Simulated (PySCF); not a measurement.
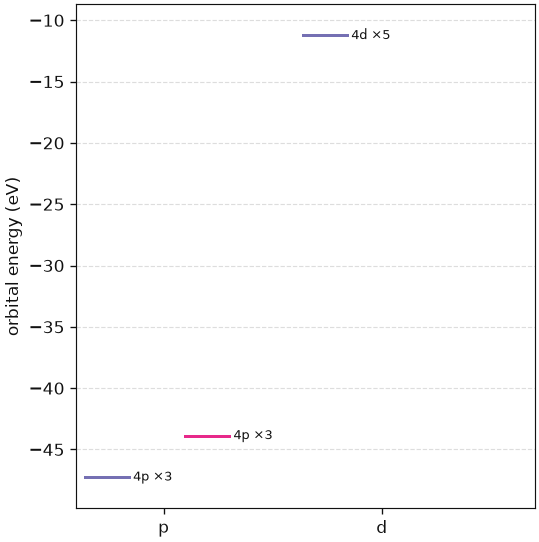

Figure 1. Orbital energies of the mean field, from the top down to −47.3 eV, by angular momentum, α spin at the left of each column and β at the right; ×n counts the orbitals under one label. The highest filled orbital is 4d α at −11.2 eV, the lowest empty one s α at −10.2 eV.

## Atomic calculation for Mo⁺

System: Mo⁺, configuration 1s2 2s2 2p6 3s2 3p6 3d10 4s2 4p6 4d5, multiplicity 6.
Method: unrestricted TPSS, def2-SVP with ECP28, scalar-relativistic core potential (PySCF).

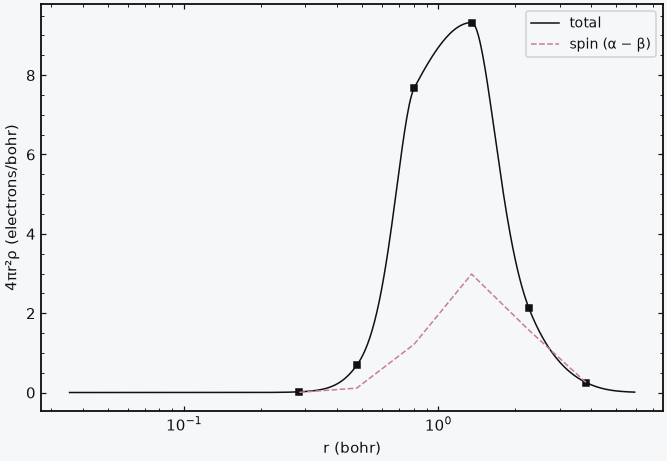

Figure 2. Spherically averaged radial density 4πr²ρ of the mean field (valence electrons alone, under a core potential) and its spin part; markers are the stored points, which are sparse, and the line is a monotone interpolation between them. The largest stored value is 9.33 electrons/bohr at r = 1.4 bohr. Root-mean-square radii of the shells: 4s 1.19, 4p 1.33, 4d 2.08 bohr.

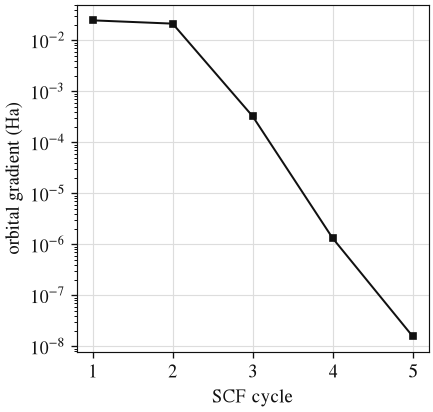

Figure 3. Convergence: orbital gradient against the SCF cycle. The residual falls at every step. It goes from 0.025 to 1.6×10⁻⁸ in 5 steps.

These pictures come from the run below.

**Input file**
```python
from pyscf import gto, scf, dft, mp, cc
import basis_set_exchange as bse
txt = bse.get_basis("def2-SVP", elements=["Mo"], fmt="nwchem", header=False)
cut = txt.index("\nECP")
mol = gto.M(atom="Mo 0 0 0", charge=1, spin=5, symmetry="D2h",
            basis=gto.basis.parse(txt[:cut]),
            ecp={"Mo": gto.basis.parse_ecp(txt[cut:])})
mf = dft.UKS(mol, xc="TPSS")
mf.irrep_nelec = {'Ag': (3, 1), 'B1g': (1, 0), 'B2g': (1, 0), 'B3g': (1, 0), 'B1u': (1, 1), 'B2u': (1, 1), 'B3u': (1, 1)}
mf.kernel()
```

The script is an equivalent of what the driver set up; the driver started from orbitals of its own, so the log can be shorter than this script's would be, and it computed the properties (radii, ⟨L²⟩, response) afterwards. It also set what the script leaves out: ang = 26. It held the occupations shell by shell, which the script's counts by irreducible representation don't always enforce.

The run was one of a batch that the task file lists, launched with:
```bash
OMP_NUM_THREADS=1 python <driver script> TASK.json OUT
```

**The program's output (extracts)**
```
damping factor = 0
level_shift factor = 0
DIIS = <class 'pyscf.scf.diis.CDIIS'>
diis_start_cycle = 1
diis_space = 10
diis_damp = 0
SCF conv_tol = 1e-09
SCF conv_tol_grad = None
number electrons alpha = 9  beta = 4
XC functionals = TPSS
    J. Tao, J. P. Perdew, V. N. Staroverov, and G. E. Scuseria.,  Phys. Rev. Lett. 91, 146401 (2003)
    J. P. Perdew, J. Tao, V. N. Staroverov, and G. E. Scuseria.,  J. Chem. Phys. 120, 6898 (2004)
    J. Tao, J. P. Perdew, V. N. Staroverov, and G. E. Scuseria.,  Phys. Rev. Lett. 91, 146401 (2003)
    J. P. Perdew, J. Tao, V. N. Staroverov, and G. E. Scuseria.,  J. Chem. Phys. 120, 6898 (2004)
cycle= 1 E= -67.7973005507485  delta_E= -0.00285  |g|= 0.0247  |ddm|= 0.165
cycle= 2 E= -67.797434970878  delta_E= -0.000134  |g|= 0.0213  |ddm|= 0.0687
cycle= 3 E= -67.7977443537621  delta_E= -0.000309  |g|= 0.000326  |ddm|= 0.0311
cycle= 4 E= -67.7977444293218  delta_E= -7.56e-08  |g|= 1.33e-06  |ddm|= 0.000485
cycle= 5 E= -67.7977444293227  delta_E= -9.09e-13  |g|= 1.59e-08  |ddm|= 2.69e-06
converged SCF energy = -67.7977444293227  <S^2> = 8.7501525  2S+1 = 6.0000508
```

**Outcome**

- outcome: converged
- total energy (valence electrons, under a core potential): −67.797744 hartree
- ⟨S²⟩: 8.750
- SCF iterations: 5
- hardware: 1 thread of Arm Neoverse V2, 23 GiB of memory available, shared host

**What is odd here**

The input is odd on purpose: angular grid far too coarse. The program ran to the end. The state is spherical (⟨L²⟩ = 0), so a coarse angular grid should matter little or not at all here.

Timing: the PySCF run behind this took 0.06 s of wall time on one thread of Arm Neoverse V2. The machine was shared with other jobs. Work shared with other runs, such as the integrals, isn't counted.
